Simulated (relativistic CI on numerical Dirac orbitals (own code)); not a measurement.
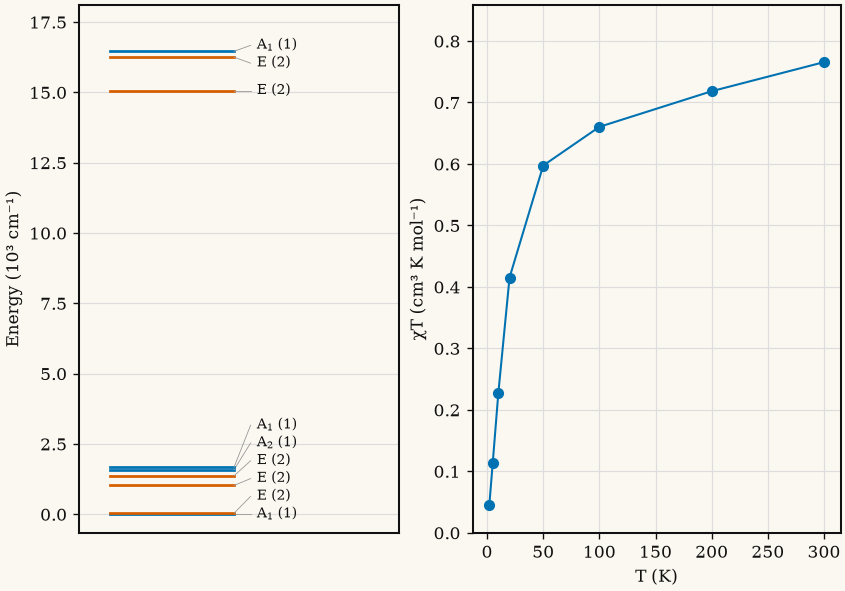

Mn⁵⁺ (3d²) in a field of D3d symmetry with 10Dq = 45,050, Dσ = −50, Dτ = −140 cm⁻¹. Labels give the double-group representation and, in brackets, the degeneracy; the lowest 9 of 29 levels are drawn. The calculation used Dirac CI, KLI exchange-only orbitals, Breit term, model QED, valence Slater integrals scaled by 0.75 (in-house radial CI code). One open-shell configuration in a parametric field without covalency; powder susceptibility by Van Vleck's formula.

**What are the ground level and the first gap?**

The free ion's lowest level is ³F₂. The ground level is A₁, a singlet, with total spin S = 1.00 (from expectation values). The next level lies at 35 cm⁻¹ (E). The field lowers the ground state by 33,100 cm⁻¹ against the free ion. χT is 0.0452 cm³ K mol⁻¹ at 2 K, 0.597 at 50 K and 0.766 at 300 K, an effective moment of 2.47 μB at room temperature.
